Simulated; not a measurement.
# ordered AlNi: electron–phonon coupling and resistivity, part 2 of 3

Each step names its level of theory.

So far. Step 2 (Rough relaxation): The largest force is now zero by symmetry and the largest stress component 0.027 GPa. Step 3 (Relaxing cell and atoms): The largest force is now zero by symmetry and the largest stress component 0.0021 GPa. The relaxed cell has a = 2.862 Å (conventional setting).

The structure was built from a prototype and need not be the compound's stable phase.

### 4. Tight relaxation

Level of this step: DFT PBEsol, scalar-relativistic, plane waves, PAW.

No force is left; the cell is relaxed once more with another smearing and tight thresholds.

input.yaml reads:

```yaml
crystal:
  lattice:
    - [2.861626552, 0.0, 0.0]
    - [0.0, 2.861626552, 0.0]
    - [0.0, 0.0, 2.8615463737]
  atoms:
    - { symbol: Al, position: [0.0, 0.0, 0.0] }
    - { symbol: Ni, position: [0.5, 0.5, 0.5] }
kpoints:
  mp_grid: { grid: [10, 10, 10] }
hamiltonian:
  xc: pbesol
scf:
  occupations: { method: methfessel_paxton, width: 0.2 }
output:
  forces: true
  stress: true
  eigenvalues: true
relax:
  adjacent_minimum: "off"
  f_tol: 0.001
  max_steps: 60
  cell: { stress_tol: 0.01 }
```

Command:

```sh
$ dft run input.yaml --threads 4 --pin off --max-ram 8192MiB --backend cpu --events-out ev --progress --plain --runs-dir out
```

Numbers of over 12 decimals in the logs are rounded to 6 here.

The program printed:

```text
[the first part of the log is left out]
  E_xc         = -125.928062
  E_vxc        = -141.168863  (∫ρ·V_xc dr)
  E_paw        = -2052.797561  (= ΣΔE_a)
  E_vpaw       = -532.853417  (= ΣTr[D̂ρ^β])
  E_aug_tail   = 0.000387  (compensation charges beyond the density's cutoff)
  E_ewald      = -2595.144469
  E_core_change = 0.216428  (= ΣΔE_core)
  E_smearing   = 0.002059  (= −TS)
  E_closure    = -0.000000  (closes the sum)
  Σ components = -6330.868233   (vs F -6330.868233, Δ=0.00e0)
[...]
--- Stress (GPa, compression-positive) ---
       -0.008238       0.000000      -0.000000
        0.000000      -0.008238       0.000000
       -0.000000       0.000000      -0.006717
  P = ⅓ Tr σ = -0.0077 GPa (-0.077 kbar)
--- Band table (eV; the first three rows and the last of 126) ---
[...]
--- Relaxed structure (2 steps of the walk, 2 accepted, 1 SCFs on fresh bases) ---
[...]
cell:  # Å, volume = 23.4314 Å³
    - [2.861549, 0, 0]
    - [0, 2.861549, 0]
    - [0, 0, 2.861518]
  atoms:
    - { symbol: Al, position: [0, 0, 0] }
    - { symbol: Ni, position: [0.5, 0.5, 0.500000] }
```

Run time: 4 s. Hardware: 4 threads of Arm Neoverse N1, shared host; peak memory 0.34 GiB; 14 s of CPU time.

Little changed from the start: no atom moved by 0.005 Å and no cell edge by 0.1 %.

This step gave:

| Item | Value |
| --- | --- |
| pressure | -0.007731 GPa |

The largest force is now zero by symmetry and the largest stress component 0.0082 GPa, small enough for phonons.

### 5. Lattice stability: q 2×2×2, k 6×6×6

Before any scattering is computed, the phonons show whether the structure is a minimum.

input.yaml reads:

```yaml
crystal:
  lattice:
    - [2.8615494398, 0.0, 0.0]
    - [0.0, 2.8615494398, 0.0]
    - [0.0, 0.0, 2.8615180132]
  atoms:
    - { symbol: Al, position: [0.0, 0.0, 0.0] }
    - { symbol: Ni, position: [0.5, 0.5, 0.5] }
kpoints:
  mp_grid: { grid: [6, 6, 6] }
hamiltonian:
  xc: pbesol
scf:
  occupations: { method: methfessel_paxton, width: 0.2 }
output:
  eigenvalues: true
phonons:
  method: dfpt
  qmesh: [2, 2, 2]
  temperatures: { t_max: 1000, t_step: 50 }
  qpath:
    path:
      - [[0.0, 0.0, 0.0], [0.0, 0.50000183, 0.0], [0.50000183, 0.50000183, 0.0], [0.0, 0.0, 0.0], [0.50000183, 0.50000183, 0.49999634], [0.0, 0.50000183, 0.0]]
      - [[0.50000183, 0.50000183, 0.49999634], [0.50000183, 0.50000183, 0.0]]
    npoints: 10
```

The program printed:

```text
Warning: 32 symmetry operations that the atoms keep within the bar at which the run's group was sought (crystal.symmetry.tolerance 1.0e-5, or twice it) were not taken beside the 16 unitary ones that the detection took (of a slab, those that keep its plane). If the more symmetric cell is meant, write the vectors of crystal.lattice to more decimals, or, with the positions in fractional coordinates, give it by lengths a [...]
[...]
Crystal: 2 atoms, lattice volume = 23.431 Å³
Basis set: ecut = 420 eV, 461 PW (Γ), exchange–correlation on 40×40×40 points (8 copies of the dense FFT grid, shifted against one another)
Bands: 15, of which v1, the nominal top of the filled ones, is band 11 counted from 1 (10 counted from 0)
Symmetry: 16 space group operations
k-points: 40 of 216
[...]
SCF iter   1: F=—  HF=-6330.843698 eV  |F-HF|=—  |Δ(HF+E_count)|=         —  Δρ=2.05e-2  dr2=5.85e-2  ethr=1.77e-3  ⟨swp⟩=4.1  Hψ=2695  notcnv=0
[...]
SCF iter   7: F=-6330.835599 eV  HF=-6330.835599 eV  |F-HF|=1.82e-12  |Δ(HF+E_count)|=  1.64e-11  S|Δr|=    0.00e0  Δρ=1.04e-7  dr2=4.83e-13  ethr=1.00e-12  ⟨swp⟩=6.0  Hψ=2621  notcnv=0
SCF 1 converged in 7 iterations: F = -6330.835599 eV  dr2 = 4.83e-13
[...]
phonons: the bands overlap, so this run is a metal and interpolates without the dipole-dipole term. If the crystal is really an insulator or semiconductor, its LO-TO splitting is missing
NSCF: frozen V_eff on 40 k-points
[...]
DFPT response loops at q = (0, 0, 0) (fractional): preconditioner auto → Kerker (q_TF=auto, 2.679 Å⁻¹) (partly filled bands, converged f_vac=0.000); β = 1.00, the filter's whole step (`scf.mixing.beta` (0.50) is not read by the response loops under this deck's `scf.mixing.preconditioner`; to damp them name `kerker` or `kerker_dos`, under which they read `scf.mixing.beta`, and type it under 1.00, their step now; both keys bind the ground state too); Broyden in place of MSR1
[...]
SCF converged after 7 iterations
Stability not checked: this state was not tested for a lower state beside it, because cold or Methfessel-Paxton smearing, or corrected tetrahedra, fill the levels in a way that the test cannot read (fill_not_monotonic; see scf.lower_state_search)
Free energy (F): -6330.835599 eV
[...]
Internal energy: -6330.833684 eV  (E = F + TS)
E sigma→0 (E₀):  -6330.835120 eV
Entropy (-TS):   -0.001915 eV (-0.958 meV/atom)
Fermi energy:    14.266614 eV
[...]
--- Band table (eV; the first three rows and the last of 40) ---
  k-point 0: bands = [... 7 lower, 12.6102, 12.6102, 12.6102, 19.7596, 19.7596, 19.7600, 22.3805, 22.3806]
  k-point 1: bands = [... 7 lower, 12.4043, 12.4043, 12.6332, 16.6371, 20.4220, 20.4220, 22.3990, 24.9243]
  k-point 2: bands = [... 7 lower, 12.0427, 12.0427, 12.6796, 14.0476, 22.1645, 22.1645, 22.4445, 26.9273]
  k-point 39: bands = [... 7 lower, 13.1863, 13.1863, 16.1296, 16.1296, 16.1296, 18.0950, 18.7668, 18.7670]
--- Phonons (Γ-DFPT): 4 representative perturbations + reference (Σ response iterations 13) ---
  ASR residual: 6.912e-5 → 0.000e0 eV/Å²; symmetrization residual: 5.555e-7 eV/Å²
  ASR residual per site (eV/Å²): 6.91e-5 2.18e-5
  Γ frequencies (cm⁻¹): 0.00 0.00 0.00 303.57 303.57 303.57
--- Phonons (arbitrary-q DFPT): 6 irreducible q on the 2×2×2 mesh ---
  q = [0.0000, 0.0000, 0.0000] (star 1, of the zone-centre solve; hermiticity 1.77e-7, symmetrization 1.82e-13): -0.00 0.00 0.00 303.57 303.57 303.57
  q = [0.0000, 0.0000, -0.5000] (star 1, 4 solved perturbations in 208 linear systems a pass and spin channel, the states on 64 of 216 k-point pairs; hermiticity 6.94e-7, symmetrization 3.43e-7): 177.02 177.02 199.61 271.35 271.35 379.79
  q = [0.0000, -0.5000, 0.0000] (star 2, 6 solved perturbations on 64 of 216 k-point pairs; hermiticity 7.03e-7, symmetrization 3.31e-7): 177.02 177.02 199.60 271.34 271.35 379.78
[...]
sum rule: each row above includes the acoustic sum rule's correction from the zone centre's row sums; it moved no ω² by more than (0.83 cm⁻¹)²
  mesh force constants: q→R imaginary residual 1.95e-17; ASR residual 6.912e-5 → 0.000e0 eV/Å²; symmetrization residual 2.117e-15 eV/Å²
  interpolated dispersion: 62 rows × 6 modes
  density of states and harmonic sums: on the 22×22×22 q-mesh, interpolated from the force constants of a 2×2×2 supercell (no non-analytic term)
  largest difference from the sums on the solved wave vectors: F 6.39e-2 eV, S 9.62e-5 and C_V 3.23e-5 eV/K
  zero-point energy: 0.089180 eV/cell   skipped modes (ω ≤ 0): 3   left out of the sums: 4.70e-5 of the cell's modes: C_V's classical limit lies that fraction below 3 k_B per atom; for a crystal, a wire or a layer, F and S can be off by more, and a phonons.interpolated_qmesh denser along its periods is the remedy for the sampling
```

Run time: 23 s. Hardware: 4 threads; peak memory 0.41 GiB; 83 s of CPU time.

This step gave:

* zero point energy: 0.08918 eV/cell
* share of imaginary modes in the plain interpolation between solved wavevectors: 0
* highest frequency, solved or plainly interpolated: 379.8 cm⁻¹
* Debye temperature (second moment): 474 K

Solved on the 2×2×2 mesh alone; all other wavevectors are interpolated. The phonon branches at the labelled points (cm⁻¹):

```csv
point,branch 1,branch 2,branch 3,branch 4,branch 5,branch 6
Γ,0,0,0,304,304,304
X,177,177,200,271,271,380
M,127,127,199,263,359,359
Γ,0,0,0,304,304,304
R,184,184,184,351,351,351
X,177,177,200,271,271,380
jump to R,184,184,184,351,351,351
M,127,127,199,263,359,359
```

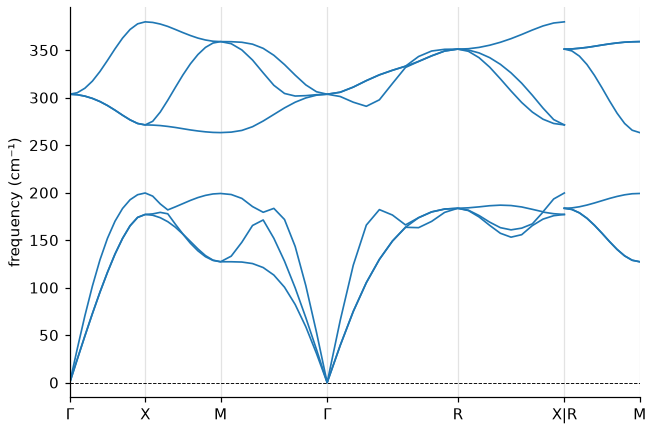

Phonon branches along the path.

Lowest modes at the softest wavevector of the mesh. The modes at q = (0.500, 0.500, 0.000) (shares of kinetic energy by element, %):

```csv
mode,frequency (cm⁻¹),Al %,Ni %
1,127.2,16,84
2,127.2,16,84
3,199.1,0,100
4,263.2,100,0
5,359.0,84,16
6,359.0,84,16
```

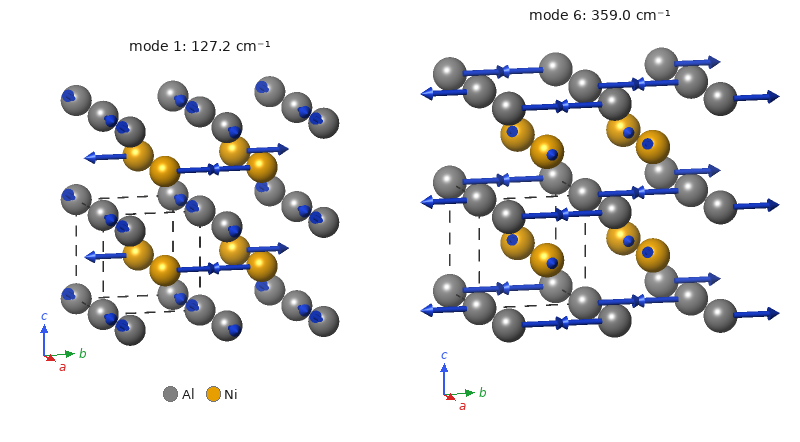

Displacement patterns of modes 1 and 6 at q = (0.500, 0.500, 0.000); arrows are exaggerated. 2×2×2 cells are drawn. Some periodic images of atoms are drawn too.

Among the solved wavevectors the lowest mode, translations apart, is 127 cm⁻¹, so these are real on this k mesh.

### 6. Electron–phonon run: q 2×2×2, k 6×6×6, scattering 8×8×8

The cheapest meshes give a first estimate and the cost of a run.

Edit input.yaml of step 5 so:

```diff
@@ -25 +25,5 @@
     npoints: 10
+  electrical_resistivity:
+    mesh: [8, 8, 8]
+    temperatures: [20.0, 50.0, 77.0, 100.0, 150.0, 200.0, 300.0, 400.0, 600.0, 800.0]
+  electron_occupations: "off"
```

The program printed:

```text
[...]
Crystal: 2 atoms, lattice volume = 23.431 Å³
Basis set: ecut = 420 eV, 461 PW (Γ), exchange–correlation on 40×40×40 points (8 copies of the dense FFT grid, shifted against one another)
Bands: 15, of which v1, the nominal top of the filled ones, is band 11 counted from 1 (10 counted from 0)
Symmetry: 16 space group operations
k-points: 40 of 216
[...]
SCF iter   1: F=—  HF=-6330.843698 eV  |F-HF|=—  |Δ(HF+E_count)|=         —  Δρ=2.05e-2  dr2=5.85e-2  ethr=1.77e-3  ⟨swp⟩=4.1  Hψ=2695  notcnv=0
[...]
SCF iter   7: F=-6330.835599 eV  HF=-6330.835599 eV  |F-HF|=1.82e-12  |Δ(HF+E_count)|=  1.64e-11  S|Δr|=    0.00e0  Δρ=1.04e-7  dr2=4.83e-13  ethr=1.00e-12  ⟨swp⟩=6.0  Hψ=2621  notcnv=0
SCF 1 converged in 7 iterations: F = -6330.835599 eV  dr2 = 4.83e-13
[...]
SCF iter   1: F=—  HF=-6330.843698 eV  |F-HF|=—  |Δ(HF+E_count)|=         —  Δρ=2.05e-2  dr2=5.85e-2  ethr=1.77e-3  ⟨swp⟩=4.1  Hψ=2695  notcnv=0
[...]
SCF iter   7: F=-6330.835599 eV  HF=-6330.835599 eV  |F-HF|=9.09e-13  |Δ(HF+E_count)|=  2.00e-11  S|Δr|=    0.00e0  Δρ=1.04e-7  dr2=4.83e-13  ethr=1.00e-12  ⟨swp⟩=3.0  Hψ=1498  notcnv=0
SCF 2 converged in 7 iterations: F = -6330.835599 eV  dr2 = 4.83e-13
[...]
SCF converged after 7 iterations
[...]
Free energy (F): -6330.835599 eV
[...]
Internal energy: -6330.833684 eV  (E = F + TS)
E sigma→0 (E₀):  -6330.835120 eV
Entropy (-TS):   -0.001915 eV (-0.958 meV/atom)
Fermi energy:    14.266614 eV
[...]
--- Band table (eV; the first three rows and the last of 40) ---
  k-point 0: bands = [... 7 lower, 12.6102, 12.6102, 12.6102, 19.7596, 19.7596, 19.7600, 22.3805, 22.3806]
  k-point 1: bands = [... 7 lower, 12.4043, 12.4043, 12.6332, 16.6371, 20.4220, 20.4220, 22.3990, 24.9243]
  k-point 2: bands = [... 7 lower, 12.0427, 12.0427, 12.6796, 14.0476, 22.1645, 22.1645, 22.4445, 26.9273]
  k-point 39: bands = [... 7 lower, 13.1863, 13.1863, 16.1296, 16.1296, 16.1296, 18.0950, 18.7668, 18.7670]
[...]
ASR residual: 6.735e-5 → 0.000e0 eV/Å²; symmetrization residual: 2.341e-7 eV/Å²
  ASR residual per site (eV/Å²): 6.74e-5 2.53e-6
  Γ frequencies (cm⁻¹): 0.00 0.00 0.00 303.57 303.57 303.57
--- Phonons (arbitrary-q DFPT): 6 irreducible q on the 2×2×2 mesh ---
[...]
interpolated dispersion: 62 rows × 6 modes
[...]
--- Electrical resistivity: potentials and phonons of a 2×2×2 supercell ---
  scattering by harmonic phonons alone, with no dipole-dipole term; scattering by other electrons, impurities, surfaces and spin disorder is left out, and so is spin–orbit coupling
  the resistivity is that of a variational response, whose dependence on the energy is improved iteratively
  at the Fermi level of each mesh (of a tensor a third of its trace):
           mesh   spin    states/(eV spin)  plasma energy (eV)         λ      λ_tr    ħω_log (meV)
          8×8×8                     0.4205              6.4619    0.2333    0.3053          22.490
          4×4×4                     0.2606              5.5885    0.1730    0.2543          23.279
  resistivity on the deck's mesh, µΩ·cm:
     T (K)       trace/3  mesh converged            xx            yy            zz    lowest order   relaxation time
     20.00     5.5974e-4              no     5.5974e-4     5.5974e-4     5.5973e-4       2.0544e-3         7.0012e-4
     50.00     1.2031e-1              no     1.2031e-1     1.2031e-1     1.2031e-1       2.9806e-1         1.2343e-1
     77.00     5.8550e-1             yes     5.8550e-1     5.8550e-1     5.8550e-1        1.0076e0         5.2807e-1
    100.00      1.1792e0             yes      1.1792e0      1.1792e0      1.1792e0        1.7349e0          1.0156e0
    150.00      2.6465e0              no      2.6465e0      2.6465e0      2.6466e0        3.3897e0          2.2375e0
    200.00      4.1168e0              no      4.1168e0      4.1168e0      4.1169e0        5.0214e0          3.4874e0
    300.00      6.9099e0              no      6.9099e0      6.9099e0      6.9100e0        8.1616e0          5.8804e0
    400.00      9.5708e0              no      9.5707e0      9.5707e0      9.5709e0        1.1195e1          8.1621e0
    600.00      1.4721e1              no      1.4721e1      1.4721e1      1.4721e1        1.7114e1          1.2575e1
    800.00      1.9772e1              no      1.9772e1      1.9772e1      1.9772e1        2.2951e1          1.6901e1
  mean free path at 20 K (of a tensor a third of its trace): 199890 nm by what each carries, 147855 by the Fermi surface alone
  Hall coefficient in a weak field at 20 K (a third of the trace): 9.368e-11 m³/C (how far it moves between the two finest meshes is not known); by each state's relaxation time: 9.146e-11 m³/C; by a constant relaxation time: 3.649e-11 m³/C
[...]
the resistivity times a path that all electrons share, by the Fermi surface of the deck's mesh alone (a third of the trace): 8.276e-16 Ω·m²
  not converged in the mesh (λ; λ_tr; the resistivity at 20 K by 41.57 %; the resistivity at 50 K by 4.97 %; the resistivity at 150 K by 3.67 %; the resistivity at 200 K by 5.98 %; the resistivity at 300 K by 8.28 %; the resistivity at 400 K by 9.27 %; the resistivity at 600 K by 10.19 %; the resistivity at 800 K by 10.72 %): between neighbouring meshes, the two finest first, λ moves by 25.84 %, λ_tr by 16.70 % and the resistivity by up to 41.57 %; an estimate, no bound, puts it up to 6.0e-7 % above the Boltzmann equation's exact value after up to 8 iterations (at most 30 are made, fewer where the estimate is under 1.0e-6 % of each spin channel's own resistivity)
  vibrations of 8 cells: unjudged by the run; compare a larger repeat
  the changes of the potential over all sites missed a rigid shift's by 0.00 % (the site terms' by 0.02 %)
  between the force constants' wavevectors the phonons are obtained by Fourier interpolation alone: phonons.electron_occupations is off
```

The job ended after 45 s (4 threads; peak memory 0.47 GiB).

Numbers from this step:

| Item | Value |
| --- | --- |
| resistivity at 300 K | 6.91 μΩ cm |
| coupling constant λ | 0.2333 |
| density of states at the Fermi level | 0.4205 states/eV a spin and cell |
| log mean phonon energy ħω_log | 22.49 meV |
| transport coupling constant λ_tr | 0.3053, 0.3053, 0.3052 (xx, yy, zz) |
| Drude plasma energy | 6.462, 6.462, 6.462 eV (xx, yy, zz) |
| resistivity times mean free path | 8.276, 8.276, 8.276 × 10⁻¹⁶ Ω m² (xx, yy, zz) |
| second-moment phonon energy ħω₂ | 25.81 meV, from the broadened α²F curve |
| coupling λ by branch | 0.0689, 0.0666, 0.0481, 0.00972, 0.0159, 0.0241 (branches by rank of frequency) |

The Eliashberg function α²F has structure finer than the step of the table below, so its rows give means over 2.5 meV, whole bins alone (the curve runs from 0.184 to 46.9 meV). Peaks (meV: height): α²F 20.05: 0.351, 22.99: 0.287, 44.33: 0.175; α²F tr 20.05: 0.515, 22.62: 0.398, 44.33: 0.196.

Eliashberg function α²F against phonon energy; means over each step:

```csv
phonon energy (meV),α²F,α²F tr
2.5,0,0
5.0,8.8e-5,2.9e-5
7.5,7.0e-4,3.5e-4
10.0,0.00343,0.00238
12.5,0.0127,0.0126
15.0,0.0543,0.0725
17.5,0.146,0.221
20.0,0.270,0.390
22.5,0.212,0.287
25.0,0.0115,0.0145
27.5,0,0
30.0,0,0
32.5,0.00208,0.00283
35.0,0.0338,0.0363
37.5,0.0675,0.0570
40.0,0.0637,0.0622
42.5,0.102,0.0990
45.0,0.130,0.131
```

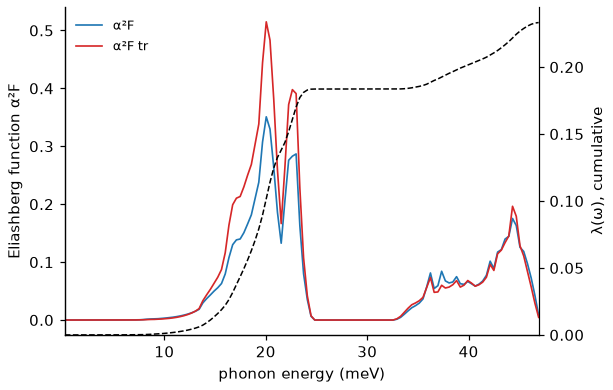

Eliashberg function α²F, plotted against phonon energy. The dashed line is the running λ.

Some states were left unconverged by the eigensolver. By its own test the run is not converged in the mesh. λ = 0.233 and 6.91 μΩ cm at 300 K. The run's own test puts 8 % between its two finest meshes on the component of the resistivity at 300 K that moves most, so it is not converged. By the run's own test λ moves by 26 % between its two finest scattering meshes.

### 7. Coupling and resistivity: q 2×2×2, k 8×8×8, scattering 12×12×12

The next rung changes the k mesh of the density and its response; the scattering mesh, which samples the Fermi surface.

Edit input.yaml of step 6 so:

```diff
@@ -9,3 +9,3 @@
 kpoints:
-  mp_grid: { grid: [6, 6, 6] }
+  mp_grid: { grid: [8, 8, 8] }
 hamiltonian:
@@ -26,4 +26,3 @@
   electrical_resistivity:
-    mesh: [8, 8, 8]
+    mesh: [12, 12, 12]
     temperatures: [20.0, 50.0, 77.0, 100.0, 150.0, 200.0, 300.0, 400.0, 600.0, 800.0]
-  electron_occupations: "off"
```

The program printed:

```text
[...]
Crystal: 2 atoms, lattice volume = 23.431 Å³
Basis set: ecut = 420 eV, 461 PW (Γ), exchange–correlation on 40×40×40 points (8 copies of the dense FFT grid, shifted against one another)
Bands: 15, of which v1, the nominal top of the filled ones, is band 11 counted from 1 (10 counted from 0)
Symmetry: 16 space group operations
k-points: 75 of 512
[...]
400.00      8.2922e0              no      8.2922e0      8.2922e0      8.2924e0        9.6653e0          7.0742e0
    600.00      1.2802e1              no      1.2802e1      1.2802e1      1.2802e1        1.4846e1          1.0940e1
    800.00      1.7265e1              no      1.7265e1      1.7265e1      1.7266e1        1.9996e1          1.4764e1
[...]
vibrations of 8 cells: unjudged by the run; compare a larger repeat
[...]
[key lines of the parts left out:]
SCF converged after 7 iterations
Free energy (F): -6330.857573 eV
Fermi energy:    14.120928 eV
```

Elapsed: 95 s, on 4 threads; peak memory 0.53 GiB; 5.8 min of CPU time.

This step gave:

```yaml
zero_point_energy: 0.08830 eV/cell
highest_frequency_solved_or_plainly_interpolated: 368.0 cm⁻¹
debye_temperature_second_moment: 470 K
resistivity_at_300_k: 5.979 μΩ cm
coupling_constant_lambda: 0.2409
density_of_states_at_the_fermi_level: 0.41 states/eV a spin and cell
log_mean_phonon_energy_omega_log: 22.1 meV
transport_coupling_constant_lambda_tr: 0.2984, 0.2984, 0.2984 (xx, yy, zz)
drude_plasma_energy: 6.915, 6.915, 6.915 eV (xx, yy, zz)
resistivity_times_mean_free_path: 7.596, 7.596, 7.597 × 10⁻¹⁶ Ω m² (xx, yy, zz)
second_moment_phonon_energy_omega: 25.28 meV, from the broadened α²F curve
coupling_lambda_by_branch: 0.0741, 0.0618, 0.0566, 0.0106, 0.0144, 0.0234 (branches by rank of frequency)
```

Resistivity, by row:

```csv
T (K),ρ_xx (μΩ cm),ρ_yy,ρ_zz,"ρ by Ziman's lowest order, mean","ρ by relaxation times, mean",within 2 % of the coarser mesh
20,6.16e-4,6.16e-4,6.16e-4,0.001747,9.81e-4,no
50,0.1065,0.1065,0.1065,0.2591,0.1107,no
77,0.5117,0.5117,0.5117,0.8727,0.4642,no
100,1.027,1.027,1.027,1.499,0.8875,no
150,2.295,2.295,2.295,2.919,1.943,no
200,3.563,3.563,3.564,4.322,3.021,no
300,5.979,5.979,5.979,7.032,5.09,no
400,8.292,8.292,8.292,9.665,7.074,no
600,12.8,12.8,12.8,14.85,10.94,no
800,17.27,17.27,17.27,20,14.76,no
```

Some states were left unconverged by the eigensolver. By its own test the run is not converged in the mesh. λ = 0.241 and 5.98 μΩ cm at 300 K, against 0.233 and 6.91 in the run with q 2×2×2, k 6×6×6, scattering 8×8×8 (+3.3 % and -13.5 %). The run's own test puts 24 % between its two finest meshes on the component of the resistivity at 300 K that moves most, more than that change. By the run's own test λ moves by 16 % between its two finest scattering meshes.

(Part 2 of 3 ends here.)

[Logs are printed without paths, hosts, clocks, repeated set-up lines and the standing remarks that a program may print on its own settings, such as how far it seeks lower states.]

[Hosts, paths, dates, database ids (printed as entryN), source tags and the programs' standing remarks are cut or masked in the printed files.]
